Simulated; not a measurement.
Nudged elastic band, with input and output: BH$_{2}$SCl$_{2}$F (part 1 of 2)

The run: nudged elastic band of BH$_{2}$SCl$_{2}$F. Method and program: RKS CAM-B3LYP-D4/def2-SVP.

The run did not end well. It belongs to a series of runs on one base structure; here: band between the two ends.

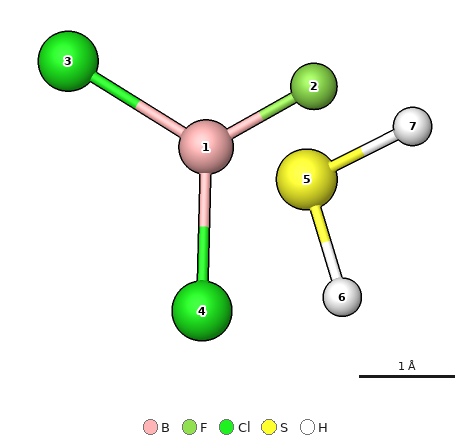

The starting structure (ball-and-stick view, seen at a tilt; atoms are numbered from 1 in the order of the input). Bond lengths as drawn: B–Cl 1.74 to 1.75 Å, B–F 1.31 Å and H–S 1.35 Å.

### The input
```yaml
crystal:
  periodic: [false, false, false]
  atoms:
    - { symbol: B, position_ang: [0.05809, 0.379836, -0.15594] }
    - { symbol: F, position_ang: [-0.053633, 0.575021, 1.136567] }
    - { symbol: Cl, position_ang: [1.618059, 0.544883, -0.915968] }
    - { symbol: Cl, position_ang: [-1.396754, 0.12484, -1.096302] }
    - { symbol: S, position_ang: [0.278742, -2.691122, 0.716574] }
    - { symbol: H, position_ang: [-1.023485, -2.779674, 0.380044] }
    - { symbol: H, position_ang: [-0.00852, -2.183282, 1.932225] }
basis:
  gaussian: { orbitals: def2-SVP }
hamiltonian:
  xc: cam_b3lyp
  dispersion: d4
neb:
  order_check: false
  images: 5
  f_tol: 0.05
  max_iterations: 60
  final_atoms:
    - { symbol: B, position_ang: [0.10867403, -0.61504106, -0.55765665] }
    - { symbol: F, position_ang: [-0.12925375, 0.01687907, 2.19326362] }
    - { symbol: Cl, position_ang: [1.56788405, 0.31088759, -0.78483832] }
    - { symbol: Cl, position_ang: [-1.43920096, 0.00690236, -1.06678754] }
    - { symbol: S, position_ang: [0.28732754, -2.28285938, 0.12916115] }
    - { symbol: H, position_ang: [-1.02225025, -2.60411232, 0.09974145] }
    - { symbol: H, position_ang: [0.09931834, -0.86215425, 1.98431628] }
  initial_path:
    images:
      - { positions_ang: [[0.05809, 0.379836, -0.15594], [-0.053633, 0.575021, 1.136567], [1.618059, 0.544883, -0.915968], [-1.396754, 0.12484, -1.096302], [0.278742, -2.691122, 0.716574], [-1.023485, -2.779674, 0.380044], [-0.00852, -2.183282, 1.932225]] }
      - { positions_ang: [[0.04272427, 0.25306715, -0.10329147], [-0.03663124, 0.38238089, 1.31502461], [1.62229767, 0.35761879, -0.91527275], [-1.46133782, 0.0894512, -1.0448791], [0.21067193, -2.4869669, 0.70776861], [-0.910442, -2.81291517, 0.19610113], [0.00521619, -1.81213395, 1.84174896]] }
      - { positions_ang: [[0.02735853, 0.12629829, -0.05064293], [-0.01962949, 0.18974079, 1.49348222], [1.62653634, 0.17035458, -0.9145775], [-1.52592164, 0.0540624, -0.9934562], [0.14260185, -2.28281181, 0.69896321], [-0.79739899, -2.84615635, 0.01215827], [0.01895239, -1.4409859, 1.75127292]] }
      - { positions_ang: [[0.0119928, -0.00047056, 0.0020056], [-0.00262773, -0.00289932, 1.67193984], [1.63077501, -0.01690963, -0.91388224], [-1.59050546, 0.0186736, -0.9420333], [0.07453178, -2.07865671, 0.69015782], [-0.68435599, -2.87939752, -0.1717846], [0.03268858, -1.06983786, 1.66079689]] }
      - { positions_ang: [[0.04421988, -0.20532739, -0.18454848], [-0.04483641, 0.00369348, 1.84571443], [1.60981136, 0.09235611, -0.8708676], [-1.54007063, 0.01474985, -0.98361805], [0.1454637, -2.14672427, 0.50315893], [-0.79698741, -2.78763579, -0.08127592], [0.0548985, -1.00060999, 1.76863669]] }
      - { positions_ang: [[0.07644695, -0.41018423, -0.37110256], [-0.08704508, 0.01028627, 2.01948903], [1.58884771, 0.20162185, -0.82785296], [-1.48963579, 0.0108261, -1.02520279], [0.21639562, -2.21479183, 0.31616004], [-0.90961883, -2.69587405, 0.00923277], [0.07710842, -0.93138212, 1.87647648]] }
      - { positions_ang: [[0.10867403, -0.61504106, -0.55765665], [-0.12925375, 0.01687907, 2.19326362], [1.56788405, 0.31088759, -0.78483832], [-1.43920096, 0.00690236, -1.06678754], [0.28732754, -2.28285938, 0.12916115], [-1.02225025, -2.60411232, 0.09974145], [0.09931834, -0.86215425, 1.98431628]] }
```

Run on 4 threads of Arm Neoverse V1, 24 GiB of memory available, shared host.

Run as:
```bash
dft run input.yaml --threads 4 --pin off --max-ram 5120MiB --backend cpu --events-out ev --progress --plain --runs-dir out
```

### Output
```
Engine: dft, aarch64-unknown-linux-gnu
Functional definition: CAM-B3LYP
  parameter alpha = 0.19
  parameter beta = 0.46
  parameter omega = 0.33/bohr
  parameter ac = 0.81
  exchange = (1 - alpha - beta)*b88_x + beta*b88_x_sr(omega) + alpha*exact_x + beta*exact_x_lr(omega)
  correlation = (1 - ac)*vwn5_c + ac*lyp_c
936 factors; integrals over basis functions are off by at most 5.4e-4 eV
283 factors; integrals over basis functions are off by at most 1.4e-6 eV
mean field evaluation 1: about -39294.7776 eV, gradient 2.8e1 eV
mean field evaluation 2: about -39294.5216 eV, gradient 3.5e1 eV
mean field evaluation 4: about -39296.2965 eV, gradient 8.9e-1 eV
mean field evaluation 8: about -39296.3423 eV, gradient 9.7e-3 eV
mean field -39296.34227789 eV, -1444.1139426949 hartree, gradient 4.0e-5 eV, S^2 0.000000; 0 other end points of the search recorded, 0 dependent functions left out
the calculation of the forces begins
reference -39296.34238895 eV, -1444.1139467763 hartree; 33, 33 occupied and 59, 59 virtual orbitals, 936 factors
938 factors; integrals over basis functions are off by at most 1.1e-3 eV
283 factors; integrals over basis functions are off by at most 1.3e-6 eV
mean field evaluation 16: about -39293.6089 eV, gradient 3.1e1 eV
mean field -39295.39975225 eV, -1444.0793055166 hartree, gradient 4.1e-5 eV, S^2 0.000000; 0 other end points of the search recorded, 0 dependent functions left out
[... from here on the field's lines of each further geometry are left out, up to the last ...]
NEB iter   1: max|band force component| = 5.585e0 eV/Å  barrier→ = 4.3025 eV  barrier← = 3.3723 eV  Δτ_max = 0.2000 Å  (183 SCF iters)
NEB iter   2: max|band force component| = 2.586e0 eV/Å  barrier→ = 2.2151 eV  barrier← = 1.2849 eV  Δτ_max = 0.2000 Å  (176 SCF iters)
NEB iter   3: max|band force component| = 2.367e0 eV/Å  barrier→ = 1.5451 eV  barrier← = 0.6149 eV  Δτ_max = 0.1565 Å  (163 SCF iters)
NEB iter   4: max|band force component| = 1.392e0 eV/Å  barrier→ = 1.3879 eV  barrier← = 0.4577 eV  Δτ_max = 0.1972 Å  (153 SCF iters)
NEB iter   5: max|band force component| = 5.470e-1 eV/Å  barrier→ = 1.3444 eV  barrier← = 0.4143 eV  Δτ_max = 0.1089 Å  (152 SCF iters)
NEB iter   6: max|band force component| = 3.873e-1 eV/Å  barrier→ = 1.3344 eV  barrier← = 0.4042 eV  CI = image 4  Δτ_max = 0.0677 Å  (152 SCF iters)
NEB iter   7: max|band force component| = 4.338e-1 eV/Å  barrier→ = 1.3918 eV  barrier← = 0.4617 eV  CI = image 4  Δτ_max = 0.1998 Å  (154 SCF iters)
NEB iter   8: max|band force component| = 2.654e0 eV/Å  barrier→ = 1.4191 eV  barrier← = 0.4889 eV  CI = image 4  Δτ_max = 0.0950 Å  (156 SCF iters)
NEB iter   9: max|band force component| = 8.520e-1 eV/Å  barrier→ = 1.4082 eV  barrier← = 0.4780 eV  CI = image 4  Δτ_max = 0.1927 Å  (152 SCF iters)
NEB iter  10: max|band force component| = 2.186e0 eV/Å  barrier→ = 1.4040 eV  barrier← = 0.4739 eV  CI = image 4  Δτ_max = 0.1006 Å  (155 SCF iters)
NEB iter  11: max|band force component| = 5.602e-1 eV/Å  barrier→ = 1.4017 eV  barrier← = 0.4716 eV  CI = image 4  Δτ_max = 0.1133 Å  (153 SCF iters)
NEB iter  12: max|band force component| = 1.859e-1 eV/Å  barrier→ = 1.4016 eV  barrier← = 0.4715 eV  CI = image 4  Δτ_max = 0.1962 Å  (141 SCF iters)
NEB iter  13: max|band force component| = 6.533e0 eV/Å  barrier→ = 1.5885 eV  barrier← = 0.6583 eV  CI = image 1  Δτ_max = 0.0997 Å  (146 SCF iters)
NEB iter  14: max|band force component| = 4.196e0 eV/Å  barrier→ = 1.3911 eV  barrier← = 0.4609 eV  CI = image 4  Δτ_max = 0.2000 Å  (153 SCF iters)
NEB iter  15: max|band force component| = 5.865e0 eV/Å  barrier→ = 1.4000 eV  barrier← = 0.4698 eV  CI = image 4  Δτ_max = 0.0994 Å  (157 SCF iters)
NEB iter  16: max|band force component| = 1.524e0 eV/Å  barrier→ = 1.4016 eV  barrier← = 0.4714 eV  CI = image 4  Δτ_max = 0.2000 Å  (145 SCF iters)
NEB iter  17: max|band force component| = 6.623e-1 eV/Å  barrier→ = 1.4016 eV  barrier← = 0.4714 eV  CI = image 4  Δτ_max = 0.1922 Å  (141 SCF iters)
NEB iter  18: max|band force component| = 1.684e0 eV/Å  barrier→ = 1.4016 eV  barrier← = 0.4714 eV  CI = image 4  Δτ_max = 0.1022 Å  (138 SCF iters)
NEB iter  19: max|band force component| = 6.246e-1 eV/Å  barrier→ = 1.4016 eV  barrier← = 0.4714 eV  CI = image 4  Δτ_max = 0.1455 Å  (132 SCF iters)
NEB iter  20: max|band force component| = 1.650e-1 eV/Å  barrier→ = 1.4016 eV  barrier← = 0.4714 eV  CI = image 4  Δτ_max = 0.1923 Å  (130 SCF iters)
NEB iter  21: max|band force component| = 1.389e1 eV/Å  barrier→ = 2.3781 eV  barrier← = 1.4479 eV  CI = image 1  Δτ_max = 0.0940 Å  (135 SCF iters)
NEB iter  22: max|band force component| = 6.512e0 eV/Å  barrier→ = 1.4007 eV  barrier← = 0.4705 eV  CI = image 4  Δτ_max = 0.2000 Å  (149 SCF iters)
NEB iter  23: max|band force component| = 3.955e0 eV/Å  barrier→ = 1.4015 eV  barrier← = 0.4713 eV  CI = image 4  Δτ_max = 0.1827 Å  (160 SCF iters)
NEB iter  24: max|band force component| = 2.518e0 eV/Å  barrier→ = 1.4015 eV  barrier← = 0.4714 eV  CI = image 4  Δτ_max = 0.1984 Å  (148 SCF iters)
NEB iter  25: max|band force component| = 7.795e-1 eV/Å  barrier→ = 1.4016 eV  barrier← = 0.4714 eV  CI = image 4  Δτ_max = 0.2000 Å  (140 SCF iters)
NEB iter  26: max|band force component| = 3.169e0 eV/Å  barrier→ = 1.4016 eV  barrier← = 0.4714 eV  CI = image 4  Δτ_max = 0.0958 Å  (138 SCF iters)
NEB iter  27: max|band force component| = 3.407e-1 eV/Å  barrier→ = 1.4016 eV  barrier← = 0.4714 eV  CI = image 4  Δτ_max = 0.1841 Å  (128 SCF iters)
NEB iter  28: max|band force component| = 2.029e0 eV/Å  barrier→ = 1.4016 eV  barrier← = 0.4714 eV  CI = image 4  Δτ_max = 0.1017 Å  (132 SCF iters)
NEB iter  29: max|band force component| = 8.891e-1 eV/Å  barrier→ = 1.4016 eV  barrier← = 0.4714 eV  CI = image 4  Δτ_max = 0.1381 Å  (130 SCF iters)
NEB iter  30: max|band force component| = 3.656e-1 eV/Å  barrier→ = 1.4016 eV  barrier← = 0.4714 eV  CI = image 4  Δτ_max = 0.1991 Å  (127 SCF iters)
NEB iter  31: max|band force component| = 3.582e0 eV/Å  barrier→ = 1.4016 eV  barrier← = 0.4714 eV  CI = image 4  Δτ_max = 0.0989 Å  (127 SCF iters)
NEB iter  32: max|band force component| = 9.217e-1 eV/Å  barrier→ = 1.4016 eV  barrier← = 0.4714 eV  CI = image 4  Δτ_max = 0.1962 Å  (118 SCF iters)
NEB iter  33: max|band force component| = 1.774e0 eV/Å  barrier→ = 1.4016 eV  barrier← = 0.4714 eV  CI = image 4  Δτ_max = 0.0960 Å  (132 SCF iters)
NEB iter  34: max|band force component| = 1.050e0 eV/Å  barrier→ = 1.4016 eV  barrier← = 0.4714 eV  CI = image 4  Δτ_max = 0.0490 Å  (119 SCF iters)
NEB iter  35: max|band force component| = 2.271e-1 eV/Å  barrier→ = 1.4016 eV  barrier← = 0.4714 eV  CI = image 4  Δτ_max = 0.0967 Å  (116 SCF iters)
NEB iter  36: max|band force component| = 1.137e0 eV/Å  barrier→ = 1.4016 eV  barrier← = 0.4714 eV  CI = image 4  Δτ_max = 0.0486 Å  (118 SCF iters)
NEB iter  37: max|band force component| = 5.274e-1 eV/Å  barrier→ = 1.4016 eV  barrier← = 0.4714 eV  CI = image 4  Δτ_max = 0.0436 Å  (121 SCF iters)
NEB iter  38: max|band force component| = 2.965e-1 eV/Å  barrier→ = 1.4016 eV  barrier← = 0.4714 eV  CI = image 4  Δτ_max = 0.0999 Å  (110 SCF iters)
NEB iter  39: max|band force component| = 4.660e0 eV/Å  barrier→ = 1.4016 eV  barrier← = 0.4714 eV  CI = image 4  Δτ_max = 0.0484 Å  (108 SCF iters)
NEB iter  40: max|band force component| = 3.364e0 eV/Å  barrier→ = 1.4016 eV  barrier← = 0.4714 eV  CI = image 4  Δτ_max = 0.0877 Å  (117 SCF iters)
NEB iter  41: max|band force component| = 7.881e-1 eV/Å  barrier→ = 1.4016 eV  barrier← = 0.4714 eV  CI = image 4  Δτ_max = 0.0680 Å  (116 SCF iters)
NEB iter  42: max|band force component| = 2.897e-1 eV/Å  barrier→ = 1.4016 eV  barrier← = 0.4714 eV  CI = image 4  Δτ_max = 0.1841 Å  (116 SCF iters)
NEB iter  43: max|band force component| = 1.927e0 eV/Å  barrier→ = 1.4016 eV  barrier← = 0.4714 eV  CI = image 4  Δτ_max = 0.1002 Å  (129 SCF iters)
NEB iter  44: max|band force component| = 3.693e-1 eV/Å  barrier→ = 1.4016 eV  barrier← = 0.4714 eV  CI = image 4  Δτ_max = 0.0594 Å  (126 SCF iters)
NEB iter  45: max|band force component| = 1.393e-1 eV/Å  barrier→ = 1.4016 eV  barrier← = 0.4714 eV  CI = image 4  Δτ_max = 0.1873 Å  (112 SCF iters)
NEB iter  46: max|band force component| = 3.620e0 eV/Å  barrier→ = 1.4016 eV  barrier← = 0.4714 eV  CI = image 4  Δτ_max = 0.0996 Å  (127 SCF iters)
NEB iter  47: max|band force component| = 1.938e0 eV/Å  barrier→ = 1.4016 eV  barrier← = 0.4714 eV  CI = image 4  Δτ_max = 0.1980 Å  (124 SCF iters)
NEB iter  48: max|band force component| = 2.322e0 eV/Å  barrier→ = 1.4016 eV  barrier← = 0.4714 eV  CI = image 4  Δτ_max = 0.0576 Å  (130 SCF iters)
NEB iter  49: max|band force component| = 1.296e0 eV/Å  barrier→ = 1.4016 eV  barrier← = 0.4714 eV  CI = image 4  Δτ_max = 0.0970 Å  (113 SCF iters)
NEB iter  50: max|band force component| = 1.616e-1 eV/Å  barrier→ = 1.4016 eV  barrier← = 0.4714 eV  CI = image 4  Δτ_max = 0.2000 Å  (110 SCF iters)
NEB iter  51: max|band force component| = 5.189e0 eV/Å  barrier→ = 1.4016 eV  barrier← = 0.4714 eV  CI = image 4  Δτ_max = 0.0867 Å  (132 SCF iters)
NEB iter  52: max|band force component| = 1.619e0 eV/Å  barrier→ = 1.4016 eV  barrier← = 0.4714 eV  CI = image 4  Δτ_max = 0.1892 Å  (122 SCF iters)
NEB iter  53: max|band force component| = 1.764e0 eV/Å  barrier→ = 1.4016 eV  barrier← = 0.4714 eV  CI = image 4  Δτ_max = 0.0974 Å  (114 SCF iters)
NEB iter  54: max|band force component| = 4.588e-1 eV/Å  barrier→ = 1.4016 eV  barrier← = 0.4714 eV  CI = image 4  Δτ_max = 0.1919 Å  (122 SCF iters)
NEB iter  55: max|band force component| = 1.584e1 eV/Å  barrier→ = 1.7046 eV  barrier← = 0.7744 eV  CI = image 1  Δτ_max = 0.0995 Å  (132 SCF iters)
NEB iter  56: max|band force component| = 1.264e1 eV/Å  barrier→ = 1.3958 eV  barrier← = 0.4656 eV  CI = image 4  Δτ_max = 0.1932 Å  (153 SCF iters)
NEB iter  57: max|band force component| = 9.571e-1 eV/Å  barrier→ = 1.4009 eV  barrier← = 0.4707 eV  CI = image 4  Δτ_max = 0.1217 Å  (152 SCF iters)
NEB iter  58: max|band force component| = 7.403e-1 eV/Å  barrier→ = 1.4016 eV  barrier← = 0.4714 eV  CI = image 4  Δτ_max = 0.2000 Å  (149 SCF iters)
NEB iter  59: max|band force component| = 2.311e0 eV/Å  barrier→ = 1.4016 eV  barrier← = 0.4714 eV  CI = image 4  Δτ_max = 0.0974 Å  (138 SCF iters)
the calculation of the forces begins
reference -39294.92061421 eV, -1444.0616975185 hartree; 33, 33 occupied and 59, 59 virtual orbitals, 937 factors
these checks for a lower state are left out or cut short: starts, cluster_reference, orbital_swaps, neighbouring_geometries, increment
938 factors; integrals over basis functions are off by at most 1.3e-3 eV
283 factors; integrals over basis functions are off by at most 8.3e-7 eV
mean field -39295.25077258 eV, -1444.0738306146 hartree, gradient 1.6e-5 eV, S^2 0.000000; 0 other end points of the search recorded, 0 dependent functions left out
the calculation of the forces begins
reference -39295.25087700 eV, -1444.0738344522 hartree; 33, 33 occupied and 59, 59 virtual orbitals, 938 factors
NEB iter  60: max|band force component| = 8.175e-1 eV/Å  barrier→ = 1.4016 eV  barrier← = 0.4714 eV  CI = image 4  Δτ_max = 0.1475 Å  (133 SCF iters)
```

The CAM-B3LYP-D4/def2-SVP path search behind this (7 atoms in its input) lasted 6.5 min of wall time on 4 threads of Arm Neoverse V1. The machine was shared, so the time is rough. The program was a development build.
